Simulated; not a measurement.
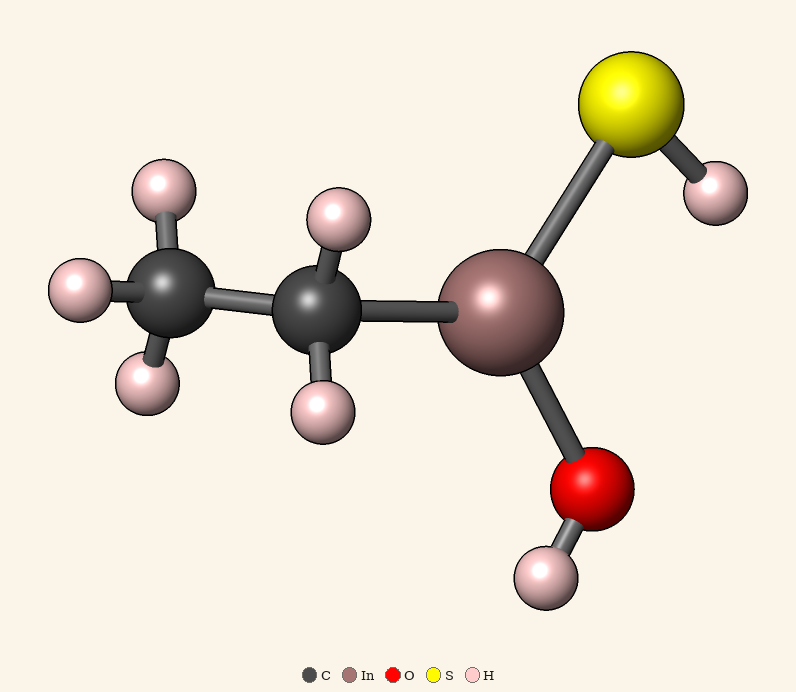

Figure made from data computed with an electronic-structure code.

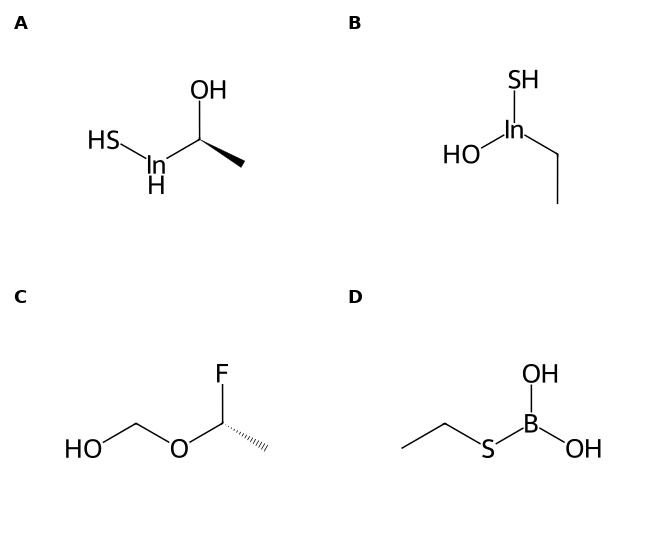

**Which structural formula matches the 3D model?**

B, `C[CH2][In]([OH])[SH]`.

Run times: 4 timed runs behind this needed 11 to 80 s of wall time each, on 2 threads of AMD EPYC 7R13, plus one NVIDIA H100 GPU for 2 of the runs. Shared hosts and GPUs; development build.
